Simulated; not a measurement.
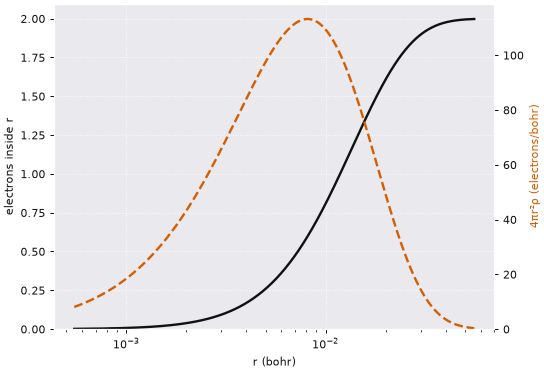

The uranium ion U⁹⁰⁺ in the configuration 1s2. Method: Dirac Kohn-Sham, LDA (Slater exchange, Perdew-Wang correlation), spin-unpolarised, spherical densities, finite nucleus; computed with the in-house radial solver.

```
Z 92
configuration [He]
relativity Dirac
functional lda,pw
spin unpolarised
j_filling energy
nucleus finite rms 5.8571 fm
c 137.035999084
```

The plot shows the number of electrons inside radius r (solid) and the radial density 4πr²ρ (dashed).

### Describe it and give its main numbers.

The count levels off at 2 electrons. Half of them lie within 0.0118 bohr, 90 % within 0.0252 bohr and 99 % within 0.0413 bohr. The radial density has a single maximum, so no shell boundary shows.

Timing: the run behind this took 0.01 s of wall time on one thread (processor not recorded).
